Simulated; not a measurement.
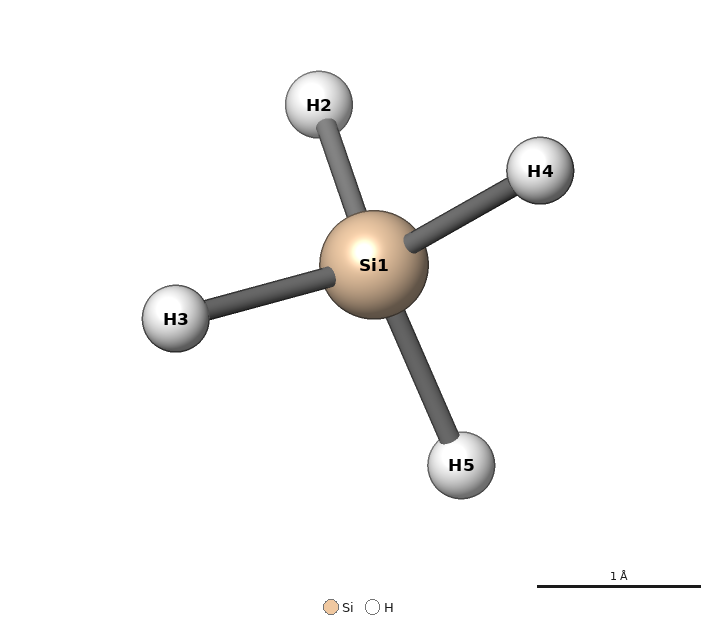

The geometry was computed by an optimisation with PBE0-D4/def2-TZVP.

Estimate the angles H2–Si1–H3.

```csv
angle,degrees
H2–Si1–H3,109.5
```

Cost: the PBE0-D4/def2-TZVP relaxation behind this (5 atoms in its input) took 1.8 s (wall time) on 4 threads of Intel Xeon at 2.7 GHz. The host was shared, so the time is rough. The program was a development build.
